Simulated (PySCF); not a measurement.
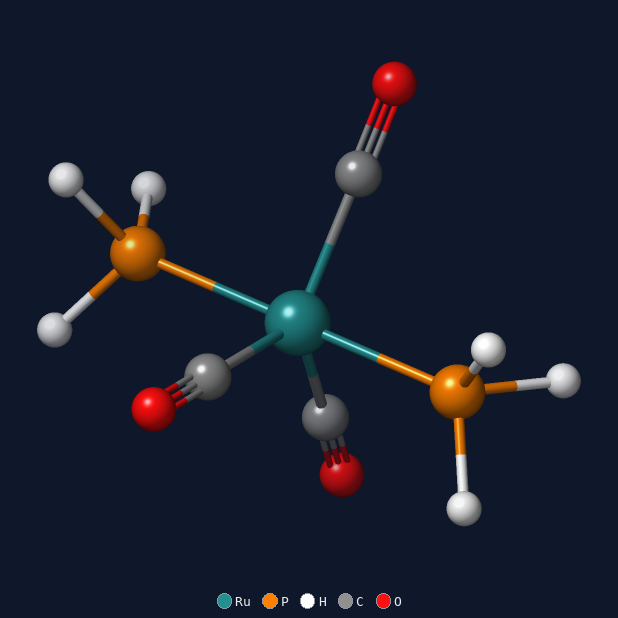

Rendered structure (ball-and-stick style). Double and triple bonds are drawn as two and three sticks.

The species is neutral and a spin singlet. Computed geometry: PBE0-D3(BJ)/def2-SVP optimisation. No frequency run is at hand to confirm it as a minimum.

Which formula does it have?

Answer. C₃H₆O₃P₂Ru, 15 atoms: 3 carbon, 6 hydrogen, 3 oxygen, 2 phosphorus and 1 ruthenium.

Count the bonded pairs by element.

Answer. 6 P–H, 3 C–O, 3 C–Ru, 2 P–Ru.

Cost: the PBE0-D3(BJ)/def2-SVP geometry optimisation behind this (15 atoms in its input) took 3.7 min on one thread of Arm Neoverse V1, with a peak memory of 0.99 GiB. The host was shared, so the time is rough.
